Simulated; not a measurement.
# Stretching the Fe chain started as a zigzag, part 2 of 4

Does stretching change the magnetism or the channel count of the Fe chain started as a zigzag?

DFT PBE, plane waves, PAW; relaxation of a chain's period (the session's first sound run).

So far, absolute moment (μB): step 2 (relaxation of atoms and period) 6.58.

### Step 3. Strain along the wire, period over the relaxed period 0.88, k-mesh 1×1×36

This step: DFT PBE, plane waves, PAW; relaxation at a fixed period.

The period is set to 0.88 times the relaxed one and the atoms relax within it: the two rows can move towards or away from each other, so bond angles take up part of the strain.

The cell differs from the one that the last finished run ended in (c 2.527 → 2.224 Å).

Input file input.yaml:

```yaml
crystal:
  lattice:
    - [9.0, 0.0, 0.0]
    - [0.0, 7.5, 0.0]
    - [0.0, 0.0, 2.2240910896]
  atoms:
    - { symbol: Fe, position: [0.397558147, 0.5, 0.0], spin: 2.79 }
    - { symbol: Fe, position: [0.602441853, 0.5, 0.5], spin: 2.79 }
magnetization:
  spin_polarized: true
kpoints:
  mp_grid: { grid: [1, 1, 36] }
scf:
  occupations: { method: fermi_dirac, width: 0.05 }
hamiltonian:
  xc: pbe
relax:
  max_steps: 40
```

Run with:

```sh
$ dft run input.yaml --threads 4 --pin off --max-ram 8192MiB --backend cpu --events-out ev --progress --plain --runs-dir out
```

Numbers of over 12 decimals in the logs are rounded to 6 here.

What it wrote:

```text
[...]
Crystal: 2 atoms, lattice volume = 150.126 Å³
Basis set: ecut = 420 eV, 2957 PW (Γ), exchange–correlation on 128×108×30 points (8 copies of the dense FFT grid, shifted against one another)
Bands: 23, of which v1, the nominal top of the filled ones, is band 16 counted from 1 (15 counted from 0)
Symmetry: 8 space group operations
[...]
k-points: 19 of 36
[...]
Starting moments: Σ|m| = 5.58 μB on 2 of 2 sites
[...]
SCF iter   1: F=—  HF=-8954.263815 eV  |F-HF|=—  |Δ(HF+E_count)|=         —  Δρ=2.65e-2 (↑1.99e-2 ↓2.65e-2)  dr2=5.52e0  dr2_m=3.74e-1  M=5.641 μB ∫|m|=5.682 μB  β_m=0.30  ethr=3.10e-3  ⟨swp⟩=6.2  Hψ=4401  notcnv=0
[...]
SCF iter   9: F=-8956.059089 eV  HF=-8956.059089 eV  |F-HF|=1.55e-7  |Δ(HF+E_count)|=   5.12e-6  Δρ=9.88e-6 (↑9.88e-6 ↓9.79e-6)  dr2=1.59e-7  dr2_m=1.01e-7  M=5.730 μB ∫|m|=5.850 μB  ethr=7.65e-9  ⟨swp⟩=2.5  Hψ=2883  notcnv=0
SCF 1 converged in 9 iterations: F = -8956.059089 eV  dr2 = 1.59e-7
[...]
relax step   1: F+E_penalty+E_count = -8956.05908926 eV  Δ(F+E_penalty+E_count) = +0.000e0 eV  max|allowed force component| = 2.426e0 eV/Å  Δτ_max = 0.0000 Å  (9 SCF iters, dr2 threshold 2.50e-6 eV, accepted)
[...]
SCF iter   6: F=-8956.218106 eV  HF=-8956.218107 eV  |F-HF|=7.09e-7  |Δ(HF+E_count)|=   2.27e-5  Δρ=3.18e-5 (↑3.18e-5 ↓1.91e-5)  dr2=2.37e-6  dr2_m=4.32e-7  M=5.902 μB ∫|m|=6.042 μB  ethr=5.05e-8  ⟨swp⟩=2.0  Hψ=2777  notcnv=0
SCF 2 converged in 6 iterations: F = -8956.218106 eV  dr2 = 2.37e-6
relax step   2: F+E_penalty+E_count = -8956.21810614 eV  Δ(F+E_penalty+E_count) = -1.590e-1 eV  max|allowed force component| = 1.404e0 eV/Å  Δτ_max = 0.0419 Å  (6 SCF iters, dr2 threshold 1.00e-4 eV, accepted)
[...]
SCF iter   6: F=-8956.316349 eV  HF=-8956.316356 eV  |F-HF|=7.48e-6  |Δ(HF+E_count)|=   4.13e-5  Δρ=6.29e-5 (↑6.29e-5 ↓5.01e-5)  dr2=1.94e-5  dr2_m=1.43e-6  M=6.099 μB ∫|m|=6.272 μB  ethr=2.97e-7  ⟨swp⟩=2.2  Hψ=2915  notcnv=0
SCF 3 converged in 6 iterations: F = -8956.316349 eV  dr2 = 1.94e-5
relax step   3: F+E_penalty+E_count = -8956.31634885 eV  Δ(F+E_penalty+E_count) = -9.824e-2 eV  max|allowed force component| = 4.805e-2 eV/Å  Δτ_max = 0.0758 Å  (6 SCF iters, dr2 threshold 1.00e-4 eV, accepted)
[...]
relax step   4: F+E_penalty+E_count = -8956.31636104 eV  Δ(F+E_penalty+E_count) = -1.219e-5 eV  max|allowed force component| = 4.665e-2 eV/Å  Δτ_max = 0.0000 Å  (5 SCF iters, accepted)
[...]
relax step   5: F+E_penalty+E_count = -8956.31649976 eV  Δ(F+E_penalty+E_count) = -1.387e-4 eV  max|allowed force component| = 1.579e-3 eV/Å  Δτ_max = 0.0031 Å  (7 SCF iters, dr2 threshold 1.36e-7 eV, accepted)
[...]
SCF iter   2: F=-8956.316500 eV  HF=-8956.316500 eV  |F-HF|=2.36e-10  |Δ(HF+E_count)|=   2.85e-9  Δρ=4.44e-7 (↑4.44e-7 ↓3.15e-7)  dr2=6.22e-10  dr2_m=1.10e-10  M=6.098 μB ∫|m|=6.271 μB  ethr=1.01e-11  ⟨swp⟩=1.5  Hψ=2556  notcnv=0
SCF 6 converged in 2 iterations: F = -8956.316500 eV  dr2 = 6.22e-10
relax step   6: F+E_penalty+E_count = -8956.31649978 eV  Δ(F+E_penalty+E_count) = -1.666e-8 eV  max|allowed force component| = 1.566e-3 eV/Å  Δτ_max = 0.0000 Å  (2 SCF iters, accepted)
SCF converged after 2 iterations
Magnetization: 6.0979 μB (19.0490 up, 12.9510 down)
Absolute magnetization: 6.2710 μB (∫|ρ↑−ρ↓|, with the PAW one-centre terms)
[...]
Per-site moments (μB) at R_I (Å): [(2.693286, 0.91743757446), (2.693286, 0.91743757446)]
Free energy (F): -8956.316500 eV
[...]
Internal energy: -8956.300733 eV  (E = F + TS)
E sigma→0 (E₀):  -8956.308616 eV
Entropy (-TS):   -0.015767 eV (-7.884 meV/atom)
Fermi energy:    -0.420890 eV
[...]
--- Forces (eV/Å), atoms counted from 1 ---
  atom   1  Fe    -0.00156626    -0.00000000     0.00000000
  atom   2  Fe     0.00156626     0.00000000     0.00000000
  max |Σ_I F_I| component: 2.17e-19 eV/Å
--- Relaxed structure (6 steps of the walk, 6 accepted, 0 SCFs on fresh bases) ---
  F+E_penalty+E_count = -8956.31649978 eV   max|allowed force component| = 1.566e-3 eV/Å
  atoms:
    - { symbol: Fe, position: [0.384816, 0.500000, 0.0] }
    - { symbol: Fe, position: [0.615184, 0.500000, 0.5] }
```

The job ended after 9.8 s (4 threads of Arm Neoverse V2, shared host; peak memory 0.47 GiB).

Step by step:

| step | energy less that of the first step (eV) | largest force component (eV/Å) |
| --- | --- | --- |
| 1 | 0.0000 | 2.4260 |
| 2 | -0.1590 | 1.4039 |
| 3 | -0.2573 | 0.0480 |
| 4 | -0.2573 | 0.0466 |
| 5 | -0.2574 | 0.0016 |
| 6 | -0.2574 | 0.0016 |

The run keeps the 8 symmetry operations that it works with, so distortions that break them were not tested.

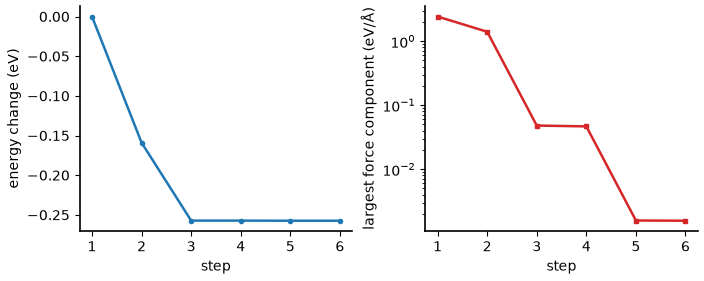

Energy and largest force along the relaxation.

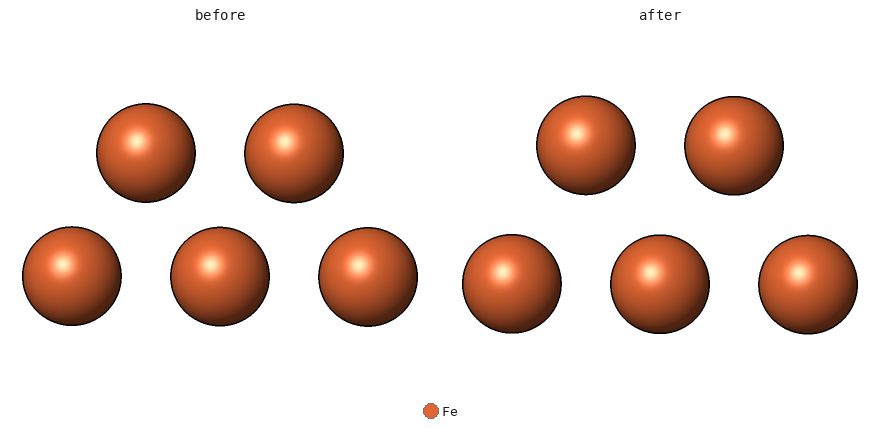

The structure before and after the relaxation, drawn at the same scale.

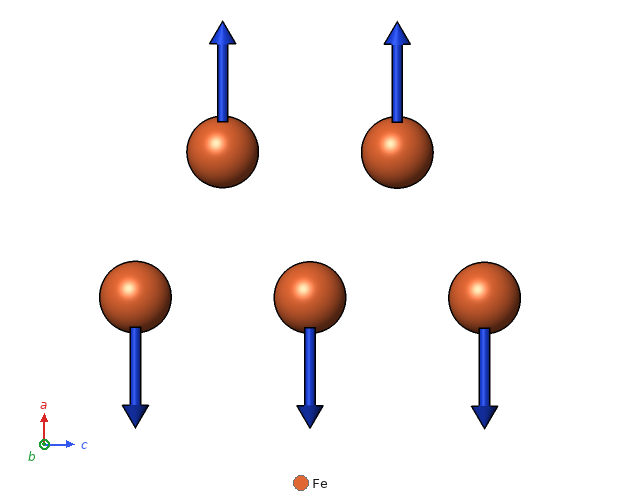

Displacements in the relaxation, exaggerated; the longest in the cell stands for 0.11 Å. 1×1×2 cells are drawn. Some periodic images of atoms are drawn too.

The atoms that moved most (Å):

| atom | dx | dy | dz | length |
| --- | --- | --- | --- | --- |
| Fe1 | -0.115 | 0.000 | 0.000 | 0.115 |
| Fe2 | 0.115 | 0.000 | 0.000 | 0.115 |

The relaxed structure:

```cif
data_structure
_symmetry_space_group_name_H-M 'P 1'
_symmetry_Int_Tables_number 1
_cell_length_a 9.0000
_cell_length_b 7.5000
_cell_length_c 2.2241
_cell_angle_alpha 90.000
_cell_angle_beta 90.000
_cell_angle_gamma 90.000
_cell_volume 150.13
loop_
_atom_site_label
_atom_site_type_symbol
_atom_site_fract_x
_atom_site_fract_y
_atom_site_fract_z
_atom_site_occupancy
Fe1 Fe 0.38482 0.50000 0.00000 1
Fe2 Fe 0.61518 0.50000 0.50000 1
```

This step gave:

```yaml
energy_at_zero_smearing: -8956.3086 eV
total_moment: 6.098 μB
absolute_moment: 6.271 μB
```

Site moment by atom:

```
atom  site moment (μB)
 Fe1              2.69
 Fe2              2.69
```

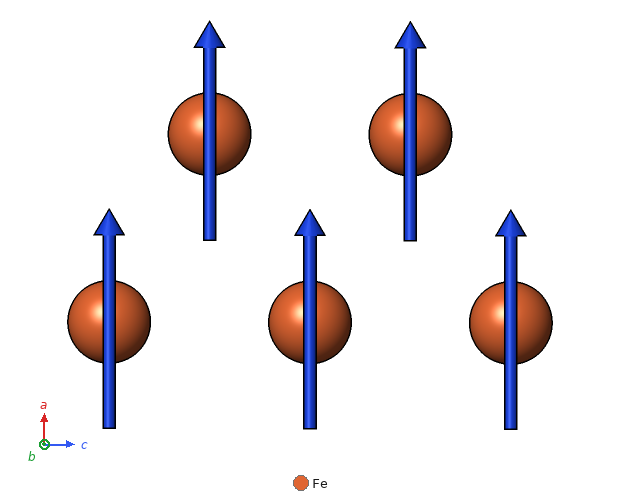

Site moment as arrows, the longest 2.69 μB. Up and down stand for the sign. Arrows give size and sign along the axis of quantisation, drawn up and down the page. 1×1×2 cells are drawn. Some periodic images of atoms are drawn too.

### Step 4. At a set period, period over the relaxed period 0.88, k-mesh 1×1×36

This step: DFT PBE, plane waves, PAW; channels and complex bands of a perfect chain.

The period is set to 0.88 times the relaxed one: the two rows can move towards or away from each other, so bond angles take up part of the strain.

input.yaml, the sections that differ from step 3:

```yaml
crystal:
  lattice:
    - [9.0, 0.0, 0.0]
    - [0.0, 7.5, 0.0]
    - [0.0, 0.0, 2.2240910896]
  atoms:
    - { symbol: Fe, position: [0.3848163553, 0.5, 0.0], spin: 2.69 }
    - { symbol: Fe, position: [0.6151836447, 0.5, 0.5], spin: 2.69 }
output:
  transmission:
    e_range: [-2, 2]
    de: 0.035
    kmesh: [1, 1]
    reduced_basis: true
    leads: [[0, 0]]
  stress: true
# magnetization, kpoints, scf, hamiltonian: as in step 3
# relax: removed
```

What it wrote:

```text
[...]
Crystal: 2 atoms, lattice volume = 150.126 Å³
Basis set: ecut = 420 eV, 2957 PW (Γ)
Bands: 23, of which v1, the nominal top of the filled ones, is band 16 counted from 1 (15 counted from 0)
Symmetry: 8 space group operations
[...]
k-points: 19 of 36
[...]
Starting moments: Σ|m| = 5.38 μB on 2 of 2 sites
[...]
SCF iter   1: F=—  HF=-8954.836617 eV  |F-HF|=—  |Δ(HF+E_count)|=         —  Δρ=3.04e-2 (↑3.04e-2 ↓2.81e-2)  dr2=4.73e0  dr2_m=8.42e-1  M=6.046 μB ∫|m|=6.095 μB  β_m=0.30  ethr=3.10e-3  ⟨swp⟩=6.4  Hψ=4330  notcnv=0
[...]
SCF iter  10: F=-8956.316521 eV  HF=-8956.316521 eV  |F-HF|=8.97e-10  |Δ(HF+E_count)|=   6.38e-8  Δρ=1.49e-6 (↑8.14e-7 ↓1.49e-6)  dr2=3.57e-9  dr2_m=1.13e-9  M=6.098 μB ∫|m|=6.270 μB  ethr=1.08e-10  ⟨swp⟩=6.2  Hψ=3804  notcnv=0
SCF 1 converged in 10 iterations: F = -8956.316521 eV  dr2 = 3.57e-9
[...]
transmission: 6 of 36 steps passed
transmission: 9 of 36 steps passed
[...]
transmission: 36 of 36 steps passed
SCF converged after 10 iterations
Magnetization: 6.0979 μB (19.0489 up, 12.9511 down)
Absolute magnetization: 6.2710 μB (∫|ρ↑−ρ↓|, with the PAW one-centre terms)
[...]
Per-site moments (μB) at R_I (Å): [(2.693283, 0.91743757446), (2.693283, 0.91743757446)]
Free energy (F): -8956.316521 eV
[...]
Internal energy: -8956.300752 eV  (E = F + TS)
E sigma→0 (E₀):  -8956.308636 eV
Entropy (-TS):   -0.015768 eV (-7.884 meV/atom)
Fermi energy:    -0.420947 eV
[...]
--- Stress (GPa, compression-positive) ---
        0.179265      -0.000000       0.000000
       -0.000000      -0.164559      -0.000000
        0.000000      -0.000000       4.141653
  P = ⅓ Tr σ = 1.3855 GPa (13.855 kbar)
--- Band table (eV; the first three rows and the last of 38) ---
  k-point 0 ↑: bands = [... 12 lower, -3.4335, -2.7177, -2.5880, -1.7635, -1.7222, -1.2908, -1.1001, -0.6429, ... 3 higher]
  k-point 1 ↑: bands = [... 12 lower, -3.4265, -2.7155, -2.5891, -1.9205, -1.5611, -1.3134, -1.1625, -0.7182, ... 3 higher]
  k-point 2 ↑: bands = [... 12 lower, -3.4054, -2.7113, -2.5931, -2.0912, -1.3785, -1.3753, -1.3189, -0.9009, ... 3 higher]
  k-point 18 ↓: bands = [... 12 lower, 0.7044, 0.7044, 0.7066, 0.7066, 1.2537, 1.2537, 4.1879, 4.1879, ... 3 higher]
--- Transmission ---
  basis      : 595 plane waves across, 3 finite elements along
  points     : 1, standing for a mesh of 1 x 1
  filling    : by the input's occupations and mesh, since the crystals that have channels conduct as metals do. If one of these is a semiconductor, that mesh has misplaced its level
  energies   : 115 from -2.000000 to 1.990000 eV about the Fermi level, 0.035000 eV apart; the leads are filled to 0.000000 eV, and channels, transmission and decay are at -0.005000 eV
  crystal 0  : Fe2, at the sites [0, 0], period 2.2241 Å: whole cells are its period
    offset         : up to 0.0000 Å between an atom of the period and one for which it stands
    filled         : 0.4 meV over the level at which it is neutral
    channels       : 2.000000e0 up, 5.000000e0 down
    conductance    : 4.0135e14 S/m² at 300 K; may be off by some 0.0 % by where its bands' edges are placed, 0.0 % from the distance to neutral
```

It took 72 s on 4 threads; peak memory 0.77 GiB; 4.2 min of CPU time.

In the SCF lines HF is the Harris–Foulkes energy and dr2 the Hartree energy of the density residual, in eV; the loop may stop once dr2 is under the threshold and the program's other checks hold. Hψ counts applications of the Hamiltonian.

This step gave:

```
channels at the energy nearest the Fermi level, spin up   : 2
channels at the energy nearest the Fermi level, spin down : 5
conductance of the lead as this run defines it            : 3.496 G₀
band gap                                                  : 0 eV
```

Table of open channels of the lead by energy, zero at the Fermi level:

| energy (eV) | spin up | spin down |
| --- | --- | --- |
| -2.000 | 7 | 2 |
| -1.790 | 5 | 2 |
| -1.615 | 5 | 2 |
| -1.405 | 7 | 4 |
| -1.195 | 7 | 5 |
| -0.985 | 7 | 2 |
| -0.810 | 6 | 2 |
| -0.600 | 3 | 2 |
| -0.390 | 3 | 5 |
| -0.215 | 2 | 5 |
| -0.005 | 2 | 5 |
| 0.205 | 2 | 4 |
| 0.415 | 2 | 6 |
| 0.590 | 3 | 8 |
| 0.800 | 3 | 6 |
| 1.010 | 4 | 8 |
| 1.185 | 4 | 6 |
| 1.395 | 4 | 6 |
| 1.605 | 4 | 6 |
| 1.815 | 4 | 3 |

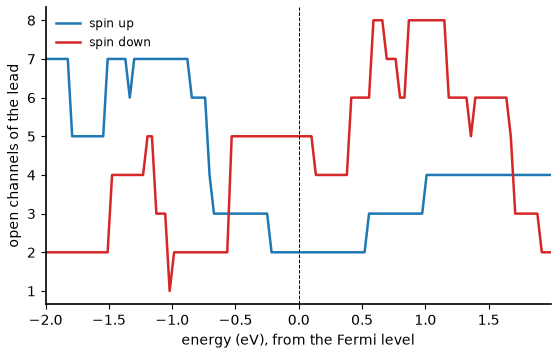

Open channels of the lead, plotted against energy.

At the computed energy nearest the Fermi level there are 2 spin-up and 5 spin-down channels, and the thermal average gives 3.50 G₀.

### Step 5. Strain along the wire, period over the relaxed period 0.92, k-mesh 1×1×35

This step: DFT PBE, plane waves, PAW; relaxation at a fixed period.

The period is set to 0.92 times the relaxed one and the atoms relax within it: the two rows can move towards or away from each other, so bond angles take up part of the strain.

The cell differs from the one that the last finished run ended in (c 2.224 → 2.325 Å).

input.yaml, the sections that differ from step 4:

```yaml
crystal:
  lattice:
    - [9.0, 0.0, 0.0]
    - [0.0, 7.5, 0.0]
    - [0.0, 0.0, 2.3251861392]
  atoms:
    - { symbol: Fe, position: [0.397558147, 0.5, 0.0], spin: 2.79 }
    - { symbol: Fe, position: [0.602441853, 0.5, 0.5], spin: 2.79 }
kpoints:
  mp_grid: { grid: [1, 1, 35] }
relax:
  max_steps: 40
# magnetization, scf, hamiltonian: as in step 4
# output: removed
```

What it wrote:

```text
[...]
Crystal: 2 atoms, lattice volume = 156.950 Å³
Basis set: ecut = 420 eV, 3033 PW (Γ), exchange–correlation on 128×108×32 points (8 copies of the dense FFT grid, shifted against one another)
Bands: 23, of which v1, the nominal top of the filled ones, is band 16 counted from 1 (15 counted from 0)
Symmetry: 8 space group operations
[...]
k-points: 18 of 35
[...]
--- Forces (eV/Å), atoms counted from 1 ---
  atom   1  Fe    -0.00267160     0.00000000     0.00000000
  atom   2  Fe     0.00267160     0.00000000     0.00000000
  max |Σ_I F_I| component: 4.34e-19 eV/Å
--- Relaxed structure (6 steps of the walk, 5 accepted, 0 SCFs on fresh bases) ---
  F+E_penalty+E_count = -8956.41678055 eV   max|allowed force component| = 2.672e-3 eV/Å
  atoms:
    - { symbol: Fe, position: [0.386629, 0.5, 0.0] }
    - { symbol: Fe, position: [0.613371, 0.5, 0.5] }
[key lines of the parts left out:]
SCF converged after 2 iterations
Magnetization: 6.1811 μB (19.0905 up, 12.9095 down)
Free energy (F): -8956.416781 eV
Fermi energy:    -0.525878 eV
```

Wall time 11 s (4 threads); peak memory 0.48 GiB.

The steps of the relaxation:

| step | energy less that of the first step (eV) | largest force component (eV/Å) |
| --- | --- | --- |
| 1 | 0.0000 | 1.4184 |
| 2 | -0.0698 | 1.2042 |
| 3 | -0.0696 | 0.9474 |
| 4 | -0.1575 | 0.0896 |
| 5 | -0.1580 | 0.0026 |
| 6 | -0.1580 | 0.0027 |

Relaxation step 3 was tried and not accepted.

The run keeps the 8 symmetry operations that it works with, so distortions that break them were not tested.

The atoms that moved most (Å):

```csv
atom,dx,dy,dz,length
Fe1,-0.098,0.000,0.000,0.098
Fe2,0.098,0.000,0.000,0.098
```

Final coordinates:

```cif
data_structure
_symmetry_space_group_name_H-M 'P 1'
_symmetry_Int_Tables_number 1
_cell_length_a 9.0000
_cell_length_b 7.5000
_cell_length_c 2.3252
_cell_angle_alpha 90.000
_cell_angle_beta 90.000
_cell_angle_gamma 90.000
_cell_volume 156.95
loop_
_atom_site_label
_atom_site_type_symbol
_atom_site_fract_x
_atom_site_fract_y
_atom_site_fract_z
_atom_site_occupancy
Fe1 Fe 0.38663 0.50000 0.00000 1
Fe2 Fe 0.61337 0.50000 0.50000 1
```

The relaxation ends 79 meV an atom lower, with a largest force component of 0.0027 eV/Å.

### Step 6. The chain at a fixed length, period over the relaxed period 0.92, k-mesh 1×1×35

This step: DFT PBE, plane waves, PAW; channels and complex bands of a perfect chain.

The period is set to 0.92 times the relaxed one: the two rows can move towards or away from each other, so bond angles take up part of the strain.

input.yaml, the sections that differ from step 5:

```yaml
crystal:
  lattice:
    - [9.0, 0.0, 0.0]
    - [0.0, 7.5, 0.0]
    - [0.0, 0.0, 2.3251861392]
  atoms:
    - { symbol: Fe, position: [0.3866294098, 0.5, 0.0], spin: 2.78 }
    - { symbol: Fe, position: [0.6133705902, 0.5, 0.5], spin: 2.78 }
output:
  transmission:
    e_range: [-2, 2]
    de: 0.035
    kmesh: [1, 1]
    reduced_basis: true
    leads: [[0, 0]]
  stress: true
# magnetization, kpoints, scf, hamiltonian: as in step 5
# relax: removed
```

What it wrote:

```text
[...]
Crystal: 2 atoms, lattice volume = 156.950 Å³
Basis set: ecut = 420 eV, 3033 PW (Γ)
Bands: 23, of which v1, the nominal top of the filled ones, is band 16 counted from 1 (15 counted from 0)
Symmetry: 8 space group operations
[...]
k-points: 18 of 35
[...]
Starting moments: Σ|m| = 5.56 μB on 2 of 2 sites
[...]
--- Transmission ---
  basis      : 595 plane waves across, 3 finite elements along
  points     : 1, standing for a mesh of 1 x 1
[...]
crystal 0  : Fe2, at the sites [0, 0], period 2.3252 Å: whole cells are its period
[...]
filled         : 9.5 meV over the level at which it is neutral
    channels       : 2.000000e0 up, 5.000000e0 down
[...]
[key lines of the parts left out:]
SCF converged after 11 iterations
Magnetization: 6.1810 μB (19.0905 up, 12.9095 down)
Free energy (F): -8956.416816 eV
Fermi energy:    -0.525839 eV
P = ⅓ Tr σ = 0.2375 GPa (2.375 kbar)
```

The job ended after 67 s (4 threads; peak memory 0.75 GiB; 3.9 min of CPU time).

At the computed energy nearest the Fermi level there are 2 spin-up and 5 spin-down channels, and the thermal average gives 3.50 G₀.

### Step 7. Strain along the wire, period over the relaxed period 0.96, k-mesh 1×1×33

This step: DFT PBE, plane waves, PAW; relaxation at a fixed period.

The period is set to 0.96 times the relaxed one and the atoms relax within it: the two rows can move towards or away from each other, so bond angles take up part of the strain.

The cell differs from the one that the last finished run ended in (c 2.325 → 2.426 Å).

input.yaml, the sections that differ from step 6:

```yaml
crystal:
  lattice:
    - [9.0, 0.0, 0.0]
    - [0.0, 7.5, 0.0]
    - [0.0, 0.0, 2.4262811887]
  atoms:
    - { symbol: Fe, position: [0.397558147, 0.5, 0.0], spin: 2.79 }
    - { symbol: Fe, position: [0.602441853, 0.5, 0.5], spin: 2.79 }
kpoints:
  mp_grid: { grid: [1, 1, 33] }
relax:
  max_steps: 40
# magnetization, scf, hamiltonian: as in step 6
# output: removed
```

What it wrote:

```text
[...]
Crystal: 2 atoms, lattice volume = 163.774 Å³
Basis set: ecut = 420 eV, 3183 PW (Γ), exchange–correlation on 128×108×36 points (8 copies of the dense FFT grid, shifted against one another)
Bands: 23, of which v1, the nominal top of the filled ones, is band 16 counted from 1 (15 counted from 0)
Symmetry: 8 space group operations
[...]
k-points: 17 of 33
[...]
--- Forces (eV/Å), atoms counted from 1 ---
  atom   1  Fe     0.00170889     0.00000000     0.00000000
  atom   2  Fe    -0.00170889     0.00000000     0.00000000
  max |Σ_I F_I| component: 4.34e-19 eV/Å
--- Relaxed structure (5 steps of the walk, 5 accepted, 0 SCFs on fresh bases) ---
  F+E_penalty+E_count = -8956.42875865 eV   max|allowed force component| = 1.709e-3 eV/Å
  atoms:
    - { symbol: Fe, position: [0.394190, 0.5, 0.0] }
    - { symbol: Fe, position: [0.605810, 0.5, 0.5] }
[key lines of the parts left out:]
SCF converged after 2 iterations
Magnetization: 6.3080 μB (19.1540 up, 12.8460 down)
Free energy (F): -8956.428759 eV
Fermi energy:    -0.629607 eV
```

It took 9.2 s on 4 threads; peak memory 0.49 GiB.

The steps of the relaxation:

```csv
step,energy less that of the first step (eV),largest force component (eV/Å)
1,0.0000,0.4739
2,-0.0073,0.3006
3,-0.0129,0.0477
4,-0.0131,0.0017
5,-0.0131,0.0017
```

Forces are held to the 8 operations that the run works with; a distortion that breaks them can't arise in this run.

The atoms that moved most (Å):

| atom | dx | dy | dz | length |
| --- | --- | --- | --- | --- |
| Fe1 | -0.030 | 0.000 | 0.000 | 0.030 |
| Fe2 | 0.030 | 0.000 | 0.000 | 0.030 |

The relaxed structure:

```cif
data_structure
_symmetry_space_group_name_H-M 'P 1'
_symmetry_Int_Tables_number 1
_cell_length_a 9.0000
_cell_length_b 7.5000
_cell_length_c 2.4263
_cell_angle_alpha 90.000
_cell_angle_beta 90.000
_cell_angle_gamma 90.000
_cell_volume 163.77
loop_
_atom_site_label
_atom_site_type_symbol
_atom_site_fract_x
_atom_site_fract_y
_atom_site_fract_z
_atom_site_occupancy
Fe1 Fe 0.39419 0.50000 0.00000 1
Fe2 Fe 0.60581 0.50000 0.50000 1
```

The relaxation ends 6.6 meV an atom lower, with a largest force component of 0.0017 eV/Å.

[end of part 2 of 4]

[Logs are printed without paths, hosts, clocks, repeated set-up lines and the standing remarks that a program may print on its own settings, such as how far it seeks lower states.]

[Hosts, paths, dates, database ids (printed as entryN), source tags and the programs' standing remarks are cut or masked in the printed files.]
